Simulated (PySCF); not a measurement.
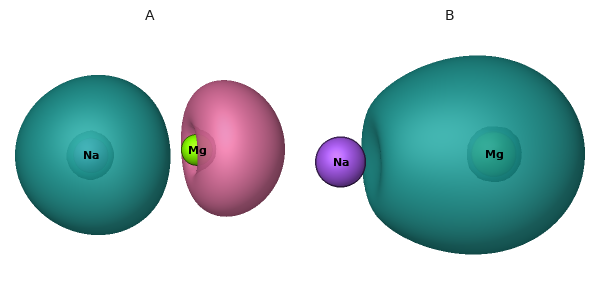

The picture shows: NaMg (charge +1). Two frontier orbitals, each drawn at the value that holds 80 % of its norm (teal and pink are the two phases), in no order; of a degenerate pair one member is drawn.

Level of theory: PBE0/cc-pVDZ(-PP), non-relativistic Hamiltonian with scalar-relativistic core potentials where named, at a bond length of 3.216 Å in PySCF 2.14.0.

Label each orbital by symmetry, say whether it is occupied, and order them by energy.

Answer. Orbital B: σ, occupied, −10.15 eV; mainly on Mg (80 %).
Orbital A: σ, empty, −6.17 eV; shared between the atoms (Na 55 %, Mg 45 %).
